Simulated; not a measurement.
# Where S sits on V(110)

S atoms on one face of a V(110) slab of four planes, one for every nine atoms of the outermost plane. The atoms were relaxed with PBEsol. Deeper planes are drawn paler.

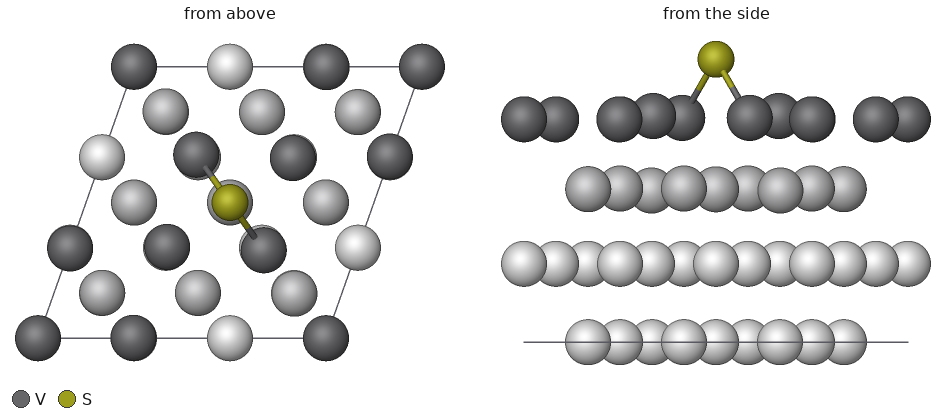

Each S sits on a bridge between two atoms, 1.61 Å above the outermost plane of V, with S–V distances of 2.26 Å. Whether another site would be lower in energy isn't told by this run.

Cost of the run (relaxation of atoms, PBEsol, V36S, 37 atoms, k-mesh 4×4×1, cutoff 420 eV): 17 min of wall time on 4 threads of Arm Neoverse V1, shared host.
